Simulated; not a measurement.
System: the mendelevium ion Md³⁺, configuration [Xe] 4f14 5d10 5f12 6p6 6f2 (open shells shared over both j by 2j + 1). Level of theory: Dirac Kohn-Sham, PBE, spin-unpolarised, spherical densities, point nucleus. Computed with the in-house radial solver.

Wanted: the large and small radial components of the 5f7/2 spinor.

The spinor has κ = −4: the large component has l = 3 and 1 radial node (r = 0.366 bohr), the small one has l = 4. The small component carries 0.058 % of the norm; ⟨r⟩ = 1.00 bohr and the eigenvalue is −51.8 eV.

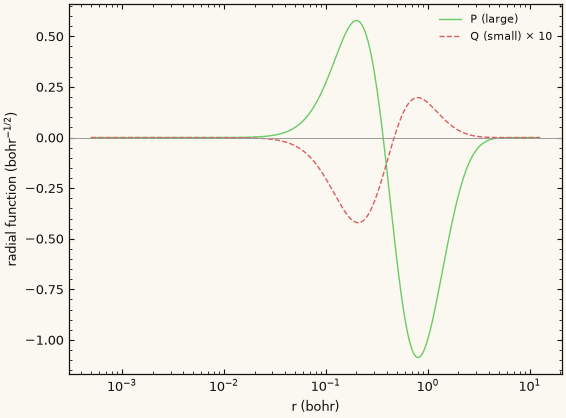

Cost: the run behind this needed 0.29 s on one thread (processor not recorded).
